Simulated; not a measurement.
# LiH (001) on BaMoO3(001): work function and capacitance, part 3 of 8

Aim: how a film of LiH (001) changes the work function of BaMoO3(001), and how thick it looks to a field.

Plane-wave DFT, PBEsol, built-in PAW (the session's first sound run).

So far, work function, upper face (eV): step 2 (the bare metal) 3.39; step 3 (19 atoms, units 1) 3.29.

**5. Single point, 19 atoms, units 1, field -0.1 V/Å**

The input, input.yaml:

```yaml
crystal:
  lattice:
    - [4.0800000039, 0.0, 0.0]
    - [0.0, 4.0800000039, 0.0]
    - [0.0, 0.0, 30.9817063374]
  atoms:
    - { symbol: Ba, position: [0.0, 0.0, 0.2904940064] }
    - { symbol: O, position: [0.5, 0.5, 0.2904940064] }
    - { symbol: Mo, position: [0.5, 0.5, 0.3551818982] }
    - { symbol: O, position: [0.0, 0.5, 0.3551818982] }
    - { symbol: O, position: [0.5, 0.0, 0.3551818982] }
    - { symbol: Ba, position: [0.0, 0.0, 0.41986979] }
    - { symbol: O, position: [0.5, 0.5, 0.41986979] }
    - { symbol: Mo, position: [0.5, 0.5, 0.4828063608] }
    - { symbol: O, position: [0.0, 0.5, 0.48310519] }
    - { symbol: O, position: [0.5, 0.0, 0.48310519] }
    - { symbol: Ba, position: [0.0, 0.0, 0.5500382436] }
    - { symbol: O, position: [0.5, 0.5, 0.5466035379] }
    - { symbol: Mo, position: [0.5, 0.5, 0.6083504914] }
    - { symbol: O, position: [0.0, 0.5, 0.6103545544] }
    - { symbol: O, position: [0.5, 0.0, 0.6103545544] }
    - { symbol: Li, position: [0.0, 0.0, 0.7015929954] }
    - { symbol: Li, position: [0.5, 0.5, 0.7205031791] }
    - { symbol: H, position: [0.0, 0.5, 0.7120773512] }
    - { symbol: H, position: [0.5, 0.0, 0.7120773512] }
kpoints:
  mp_grid: { grid: [8, 8, 1] }
hamiltonian:
  xc: pbesol
scf:
  occupations: { method: fermi_dirac, width: 0.1 }
  convergence: { dr2_threshold: 1.0e-10 }
efield:
  axis: 3
  dipole_correction: true
  ramp_position: 0.97
  ramp_width: 0.06
  amplitude: -0.1
output:
  write_potential: true
  write_density: true
  volumetric_format: npy
```

Started as:

```console
dft run input.yaml --threads 4 --pin off --max-ram 12288MiB --backend cpu --events-out ev --progress --plain --runs-dir out
```

Numbers of over 12 decimals in the logs are rounded to 6 here.

Log:

```text
[...]
Crystal: 19 atoms, lattice volume = 515.734 Å³
Basis set: ecut = 420 eV, 10095 PW (Γ)
Bands: 86, of which v1, the nominal top of the filled ones, is band 67 counted from 1 (66 counted from 0)
Symmetry: 8 space group operations
[...]
k-points: 15 of 64
[...]
SCF iter   1: F=—  HF=-37800.789047 eV  |F-HF|=—  |Δ(HF+E_count)|=         —  Δρ=1.13e-1  dr2=1.02e2  ethr=3.10e-3  p=-0.153 e·Å  D=-5.38e-2 V/Å  ΔV_dip=1.67 eV  dr2_dipole=4.61e0  V_vac-E_F(+/−)=5.15/6.35 eV  ⟨swp⟩=13.5  Hψ=7709  notcnv=0  defer=1
[...]
SCF iter  32: F=-37777.833202 eV  HF=-37777.833202 eV  |F-HF|=1.46e-11  |Δ(HF+E_count)|=  1.60e-10  Δρ=4.99e-8  dr2=2.18e-11  ethr=1.00e-12  p=-0.334 e·Å  D=-1.17e-1 V/Å  ΔV_dip=3.63 eV  dr2_dipole=1.60e-12  V_vac-E_F(+/−)=2.55/1.78 eV  ⟨swp⟩=19.7  Hψ=6832  notcnv=0
[...]
SCF 1 converged in 32 iterations: F = -37777.833202 eV  dr2 = 2.18e-11
[...]
SCF converged after 32 iterations
Free energy (F): -37777.833202 eV
[...]
Internal energy: -37777.649695 eV  (E = F + TS)
E sigma→0 (E₀):  -37777.741448 eV
Entropy (-TS):   -0.183507 eV (-9.658 meV/atom)
Fermi energy:    4.287713 eV
Dipole field:    D = -0.117193 V/Å  (p = -0.334014 e·Å, saw-weighted, corrected)
Work function:   not extracted (applied field tilts the vacuum); planar V_es + V_field profile in the machine report
[...]
--- Band table (eV; the first three rows and the last of 15) ---
  k-point 0: bands = [... 63 lower, 2.4306, 2.5302, 2.8393, 2.8393, 2.8477, 3.8859, 3.8859, 4.1896, ... 15 higher]
  k-point 1: bands = [... 63 lower, 2.8192, 2.8893, 2.9539, 3.1370, 3.2931, 3.8247, 3.8971, 3.9909, ... 15 higher]
  k-point 2: bands = [... 63 lower, 2.8720, 3.0908, 3.7349, 3.7639, 3.8561, 3.9495, 4.1381, 4.3533, ... 15 higher]
  k-point 14: bands = [... 63 lower, 1.7562, 5.0132, 5.0132, 5.1997, 5.4365, 5.4365, 5.5962, 5.7634, ... 15 higher]
```

Run time: 87 s. Hardware: 4 threads of Arm Neoverse V1, shared host; peak memory 1.6 GiB; 5.7 min of CPU time.

This step gave:

```
energy at zero smearing : -37777.7414 eV
dipole along the normal : -0.3340 e·Å
```

The dipole is -0.334 e·Å.

**6. Field on, atoms free, 19 atoms, units 1, field 0.1 V/Å**

Now the atoms may follow the field. A weak field makes forces of meV/Å to tens of meV/Å, so the force tolerance is set well below the usual one.

input.yaml: that of step 5 with these lines changed.

```diff
@@ -37,3 +37,7 @@
   ramp_width: 0.06
-  amplitude: -0.1
+  amplitude: 0.1
+relax:
+  f_tol: 0.001
+  max_steps: 60
+  constraints: [{ sites: [0, 1, 2, 3, 4, 5, 6] }]
 output:
```

Log:

```text
[...]
Crystal: 19 atoms, lattice volume = 515.734 Å³
Basis set: ecut = 420 eV, 10095 PW (Γ), exchange–correlation on 60×60×432 points (8 copies of the dense FFT grid, shifted against one another)
Bands: 86, of which v1, the nominal top of the filled ones, is band 67 counted from 1 (66 counted from 0)
Symmetry: 8 space group operations
[...]
k-points: 15 of 64
[...]
SCF iter   1: F=—  HF=-37800.775247 eV  |F-HF|=—  |Δ(HF+E_count)|=         —  Δρ=1.13e-1  dr2=1.02e2  ethr=3.10e-3  p=0.153 e·Å  D=5.38e-2 V/Å  ΔV_dip=-1.67 eV  dr2_dipole=4.17e0  V_vac-E_F(+/−)=6.35/5.17 eV  ⟨swp⟩=13.1  Hψ=7762  notcnv=0  defer=1
[...]
SCF iter  29: F=-37777.802072 eV  HF=-37777.802072 eV  |F-HF|=5.09e-11  |Δ(HF+E_count)|=  5.82e-11  Δρ=5.11e-8  dr2=9.02e-11  ethr=1.00e-12  p=0.023 e·Å  D=7.94e-3 V/Å  ΔV_dip=-0.25 eV  dr2_dipole=5.06e-11  V_vac-E_F(+/−)=3.96/1.36 eV  ⟨swp⟩=6.6  Hψ=8062  notcnv=0
[...]
SCF 1 converged in 29 iterations: F = -37777.802072 eV  dr2 = 9.02e-11
[...]
relax step   1: F+E_penalty+E_count = -37777.80207182 eV  Δ(F+E_penalty+E_count) = +0.000e0 eV  max|allowed force component| = 2.586e-2 eV/Å  Δτ_max = 0.0000 Å  (29 SCF iters, accepted)
[...]
SCF iter  10: F=-37777.797991 eV  HF=-37777.797991 eV  |F-HF|=1.60e-10  |Δ(HF+E_count)|=  1.38e-10  Δρ=5.22e-8  dr2=6.76e-11  ethr=1.00e-12  p=0.047 e·Å  D=1.64e-2 V/Å  ΔV_dip=-0.51 eV  dr2_dipole=1.94e-12  V_vac-E_F(+/−)=3.70/1.36 eV  ⟨swp⟩=7.1  Hψ=6842  notcnv=0
[...]
SCF 2 converged in 10 iterations: F = -37777.797991 eV  dr2 = 6.76e-11
relax step   2: F+E_penalty+E_count = -37777.79799124 eV  Δ(F+E_penalty+E_count) = +4.081e-3 eV  max|allowed force component| = 1.162e-1 eV/Å  Δτ_max = 0.0460 Å  (10 SCF iters, rejected (line search))
SCF iter   1: F=—  HF=-37777.801710 eV  |F-HF|=—  |Δ(HF+E_count)|=         —  Δρ=3.60e-4  dr2=6.03e-3  ethr=4.65e-5  p=0.047 e·Å  D=1.64e-2 V/Å  ΔV_dip=-0.51 eV  dr2_dipole=4.71e-3  V_vac-E_F(+/−)=3.71/1.37 eV  ⟨swp⟩=3.6  Hψ=2045  notcnv=0  defer=40
[...]
SCF iter   9: F=-37777.802300 eV  HF=-37777.802300 eV  |F-HF|=1.46e-10  |Δ(HF+E_count)|=  2.40e-10  Δρ=4.03e-8  dr2=2.87e-11  ethr=1.00e-12  p=0.027 e·Å  D=9.56e-3 V/Å  ΔV_dip=-0.30 eV  dr2_dipole=1.25e-12  V_vac-E_F(+/−)=3.91/1.36 eV  ⟨swp⟩=7.1  Hψ=6944  notcnv=0
[...]
SCF 3 converged in 9 iterations: F = -37777.802300 eV  dr2 = 2.87e-11
relax step   3: F+E_penalty+E_count = -37777.80230016 eV  Δ(F+E_penalty+E_count) = -2.283e-4 eV  max|allowed force component| = 9.414e-3 eV/Å  Δτ_max = 0.0078 Å  (9 SCF iters, accepted)
[...]
relax step   4: F+E_penalty+E_count = -37777.80230300 eV  Δ(F+E_penalty+E_count) = -2.845e-6 eV  max|allowed force component| = 2.373e-3 eV/Å  Δτ_max = 0.0023 Å  (7 SCF iters, accepted)
SCF iter   1: F=—  HF=-37777.801450 eV  |F-HF|=—  |Δ(HF+E_count)|=         —  Δρ=2.88e-5  dr2=1.10e-5  ethr=8.80e-8  p=0.027 e·Å  D=9.56e-3 V/Å  ΔV_dip=-0.30 eV  dr2_dipole=2.18e-7  V_vac-E_F(+/−)=3.91/1.36 eV  ⟨swp⟩=2.2  Hψ=1784  notcnv=0  defer=37
[...]
SCF iter   7: F=-37777.802304 eV  HF=-37777.802304 eV  |F-HF|=1.31e-10  |Δ(HF+E_count)|=  7.28e-11  Δρ=3.38e-8  dr2=1.93e-11  ethr=1.00e-12  p=0.027 e·Å  D=9.55e-3 V/Å  ΔV_dip=-0.30 eV  dr2_dipole=1.12e-11  V_vac-E_F(+/−)=3.91/1.36 eV  ⟨swp⟩=6.5  Hψ=5906  notcnv=0
[...]
SCF 5 converged in 7 iterations: F = -37777.802304 eV  dr2 = 1.93e-11
relax step   5: F+E_penalty+E_count = -37777.80230425 eV  Δ(F+E_penalty+E_count) = -1.248e-6 eV  max|allowed force component| = 7.807e-4 eV/Å  Δτ_max = 0.0011 Å  (7 SCF iters, accepted)
[...]
SCF converged after 7 iterations
Free energy (F): -37777.802304 eV
[...]
Internal energy: -37777.613147 eV  (E = F + TS)
E sigma→0 (E₀):  -37777.707725 eV
Entropy (-TS):   -0.189158 eV (-9.956 meV/atom)
Fermi energy:    4.075843 eV
Dipole field:    D = 0.009545 V/Å  (p = 0.027203 e·Å, saw-weighted, corrected)
Work function:   not extracted (applied field tilts the vacuum); planar V_es + V_field profile in the machine report
[...]
--- Forces (eV/Å), atoms counted from 1 ---
  atom   1  Ba    -0.00000000     0.00000000     0.76538203
  atom   2  O     -0.00000000     0.00000000     0.02564431
  atom   3  Mo     0.00000000     0.00000000    -0.38724739
  atom   4  O     -0.00000000     0.00000000    -0.20254960
  atom   5  O      0.00000000     0.00000000    -0.20254960
  atom   6  Ba     0.00000000     0.00000000     0.03021609
  atom   7  O      0.00000000     0.00000000    -0.02903405
  atom   8  Mo     0.00000000     0.00000000     0.00078070
  atom   9  O     -0.00000000     0.00000000     0.00003481
  atom  10  O      0.00000000     0.00000000     0.00003481
  atom  11  Ba     0.00000000     0.00000000    -0.00010598
  atom  12  O      0.00000000     0.00000000     0.00000351
  atom  13  Mo     0.00000000     0.00000000     0.00017342
  atom  14  O      0.00000000     0.00000000    -0.00019340
  atom  15  O      0.00000000     0.00000000    -0.00019340
  atom  16  Li     0.00000000     0.00000000    -0.00030009
  atom  17  Li    -0.00000000     0.00000000     0.00012266
  atom  18  H      0.00000000     0.00000000     0.00003183
  atom  19  H     -0.00000000     0.00000000     0.00003183
  max |Σ_I F_I| component: 2.82e-4 eV/Å
--- Band table (eV; the first three rows and the last of 15) ---
  k-point 0: bands = [... 63 lower, 2.2212, 2.3206, 2.6328, 2.6328, 2.6370, 3.6811, 3.6811, 4.0357, ... 15 higher]
  k-point 1: bands = [... 63 lower, 2.6114, 2.6812, 2.7448, 2.9310, 3.0832, 3.6772, 3.6920, 3.8000, ... 15 higher]
  k-point 2: bands = [... 63 lower, 2.6648, 2.9575, 3.5265, 3.5549, 3.6509, 3.7435, 3.9286, 4.1495, ... 15 higher]
  k-point 14: bands = [... 63 lower, 1.6229, 4.8055, 4.8055, 5.0190, 5.2302, 5.2302, 5.3884, 5.5553, ... 15 higher]
--- Relaxed structure (5 steps of the walk, 4 accepted, 0 SCFs on fresh bases) ---
  F+E_penalty+E_count = -37777.80230425 eV   max|allowed force component| = 7.807e-4 eV/Å
  atoms:
    - { symbol: Ba, position: [0.0, 0.0, 0.290494] }
    - { symbol: O, position: [0.5, 0.5, 0.290494] }
    - { symbol: Mo, position: [0.5, 0.5, 0.355182] }
    - { symbol: O, position: [0.0, 0.5, 0.355182] }
    - { symbol: O, position: [0.5, 0.0, 0.355182] }
    - { symbol: Ba, position: [0.0, 0.0, 0.419870] }
    - { symbol: O, position: [0.5, 0.5, 0.419870] }
    - { symbol: Mo, position: [0.5, 0.5, 0.482814] }
    - { symbol: O, position: [0, 0.5, 0.483102] }
    - { symbol: O, position: [0.5, 0.0, 0.483102] }
    - { symbol: Ba, position: [0, 0.0, 0.550043] }
    - { symbol: O, position: [0.5, 0.5, 0.546611] }
    - { symbol: Mo, position: [0.5, 0.5, 0.608354] }
    - { symbol: O, position: [0, 0.5, 0.610318] }
    - { symbol: O, position: [0.5, 0.0, 0.610318] }
    - { symbol: Li, position: [0, 0.0, 0.701652] }
    - { symbol: Li, position: [0.5, 0.5, 0.720732] }
    - { symbol: H, position: [0, 0.5, 0.711881] }
    - { symbol: H, position: [0.5, 0.0, 0.711881] }
```

The job ended after 2.6 min (4 threads; peak memory 1.5 GiB).

Relaxation path:

| step | energy less that of the first step (eV) | largest force component (eV/Å) |
| --- | --- | --- |
| 1 | 0.0000 | 0.0259 |
| 2 | 0.0041 | 0.1162 |
| 3 | -0.0002 | 0.0094 |
| 4 | -0.0002 | 0.0024 |
| 5 | -0.0002 | 0.0008 |

Relaxation step 2 was tried and not accepted.

The run keeps the 8 symmetry operations that it works with, so distortions that break them were not tested.

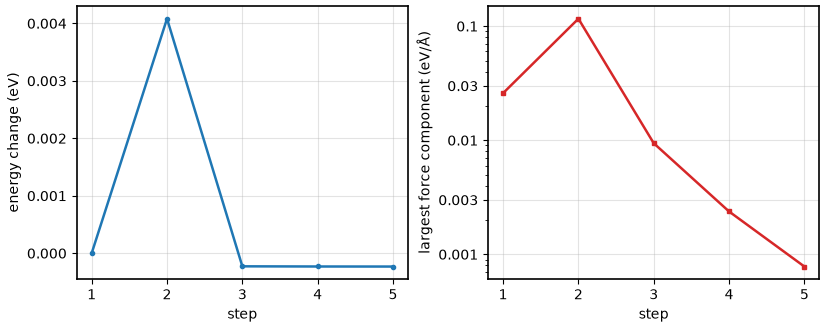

Energy and largest force along the relaxation.

The relaxed structure:

```xyz
19
Lattice="4.0800 0.0000 0.0000 0.0000 4.0800 0.0000 0.0000 0.0000 30.9817" Properties=species:S:1:pos:R:3
Ba    0.0000    0.0000    9.0000
O     2.0400    2.0400    9.0000
Mo    2.0400    2.0400   11.0041
O     0.0000    2.0400   11.0041
O     2.0400    0.0000   11.0041
Ba    0.0000    0.0000   13.0083
O     2.0400    2.0400   13.0083
Mo    2.0400    2.0400   14.9584
O     0.0000    2.0400   14.9673
O     2.0400    0.0000   14.9673
Ba    0.0000    0.0000   17.0413
O     2.0400    2.0400   16.9349
Mo    2.0400    2.0400   18.8478
O     0.0000    2.0400   18.9087
O     2.0400    0.0000   18.9087
Li    0.0000    0.0000   21.7384
Li    2.0400    2.0400   22.3295
H     0.0000    2.0400   22.0553
H     2.0400    0.0000   22.0553
```

Numbers from this step:

```
energy at zero smearing : -37777.7077 eV
dipole along the normal : 0.02720 e·Å
```

The relaxation took 5 steps and lowered the energy by 2.3e-4 eV; the largest force on the free atoms ends at 7.8e-4 eV/Å.

The dipole is 0.0272 e·Å.

(Continued in part 4 of 8.)

[Logs are printed without paths, hosts, clocks, repeated set-up lines and the standing remarks that a program may print on its own settings, such as how far it seeks lower states.]

[Hosts, paths, dates, database ids (printed as entryN), source tags and the programs' standing remarks are cut or masked in the printed files.]

[Maps of the electrostatic potential energy from the program leave out the sawtooth potential of an applied field or a dipole correction, so their vacuum need not be flat; planar profiles and work functions include it.]
